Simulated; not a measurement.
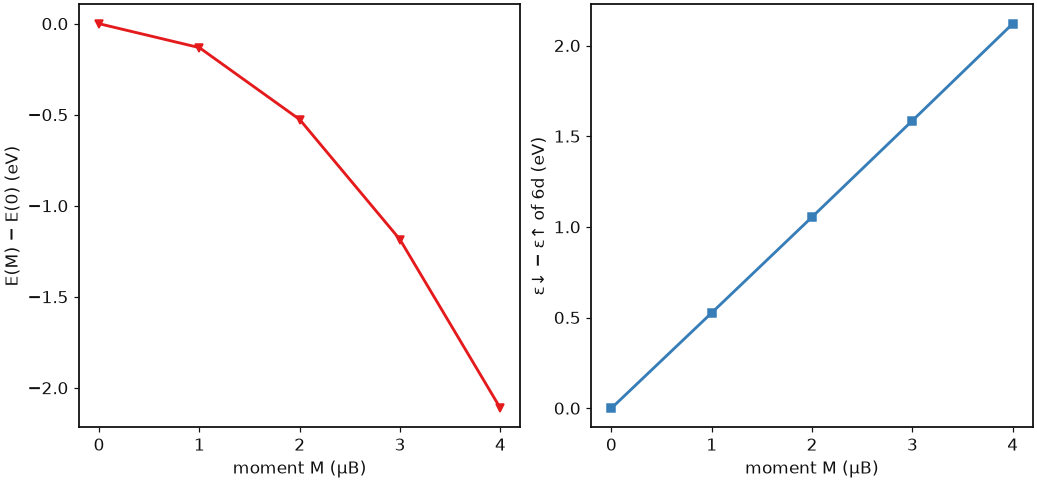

For Hs in [Rn] 5f14 6d6 7s2, the spin moment of the 6d shell is fixed at a series of values. Computed with the in-house radial solver: scalar-relativistic Kohn-Sham, PBE, spin-polarised, spherical densities, finite nucleus. The plot shows the energy and the exchange splitting.

> Describe both curves.

The energy falls with the moment, to −2.11 eV at M = 4 μB, the largest moment run, in line with Hund's first rule (at fractional spins the functional's fractional-spin error adds to the fall). A fit E = −I M²/4 gives an exchange integral I of about 0.53 eV, and the exchange splitting grows nearly in proportion to M, to 2.12 eV (0.53 eV per μB).

Run times: 5 timed runs behind this took 0.35 to 0.36 s of wall time each (median 0.35 s), on one thread (processor not recorded).
